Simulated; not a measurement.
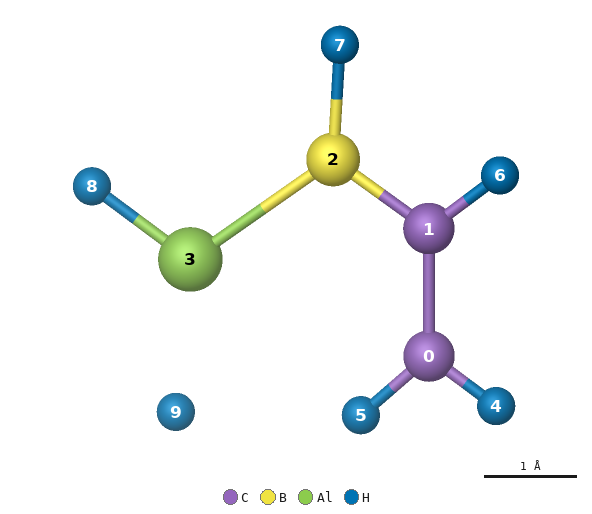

Starting geometry of the run. Atoms are numbered from 0, in the order of the input.

The calculation was set up as follows.

```yaml
crystal:
  periodic: [false, false, false]
  atoms:
    - {symbol: C, position_ang: [1.157998, 0.846046, 0.170902]}
    - {symbol: C, position_ang: [0.834234, -0.474055, 0.625791]}
    - {symbol: B, position_ang: [-0.280984, -1.081024, 0.368984]}
    - {symbol: Al, position_ang: [-1.425773, 0.106165, -0.746343]}
    - {symbol: H, position_ang: [1.942487, 1.289924, 0.347168]}
    - {symbol: H, position_ang: [0.638650, 1.532370, -0.400545]}
    - {symbol: H, position_ang: [1.397947, -1.102223, 1.190857]}
    - {symbol: H, position_ang: [-0.508641, -2.270917, 0.818978]}
    - {symbol: H, position_ang: [-2.580748, -0.536858, -0.998266]}
    - {symbol: H, position_ang: [-1.175171, 1.690572, -1.377526]}
basis:
  gaussian: {orbitals: def2-SVP}
hamiltonian: {xc: pbe, dispersion: d4}
relax: {f_tol: 0.03, max_steps: 250}
```

Command:

```sh
dft run in.yaml --threads 2 --pin off --events-out ev --progress --plain --max-ram 4352MiB
```

What the program printed (its end):

```
1011 factors; their error is unknown
mean field -9430.51032783 eV, -346.5648623183 hartree, gradient 2.3e-5 eV, S^2 0.000000; 1 other end points of the search recorded, 0 dependent functions left out
the calculation of the forces begins
reference -9430.51036940 eV, -346.5648638460 hartree; 18, 18 occupied and 72, 72 virtual orbitals, 1011 factors
Total energy: -9430.68331663 eV, -346.5712195395 hartree
Atom 0 at     1.392524     0.897737     0.565795 Å, force     0.000423    -0.010476     0.018107 eV/Å
Atom 1 at     0.994378    -0.387517     0.759291 Å, force    -0.002255     0.020365    -0.009027 eV/Å
Atom 2 at    -0.208635    -1.012712     0.008158 Å, force     0.003911    -0.013394     0.001795 eV/Å
Atom 3 at    -1.792726     0.026200    -0.959394 Å, force     0.011671     0.010940     0.011480 eV/Å
Atom 4 at     2.313284     1.314477     1.012284 Å, force    -0.001250     0.000586    -0.005120 eV/Å
Atom 5 at     0.818798     1.584369    -0.083457 Å, force    -0.001955     0.001871    -0.007340 eV/Å
Atom 6 at     1.634728    -1.008581     1.415393 Å, force     0.001693    -0.005430     0.000658 eV/Å
Atom 7 at    -0.251017    -2.239246    -0.025300 Å, force    -0.002649    -0.000485    -0.000688 eV/Å
Atom 8 at    -3.204551     0.258299    -0.217043 Å, force    -0.005991    -0.002503    -0.002329 eV/Å
Atom 9 at    -1.696784     0.566975    -2.475727 Å, force    -0.003597    -0.001473    -0.007535 eV/Å
Dipole moment:     0.334899     0.093053     0.162853 e Å
```

The calculation behind this (10 atoms in its input) needed 40 s (wall time) on 2 threads of Arm Neoverse V2. The host was shared with other jobs. The program was a development build.
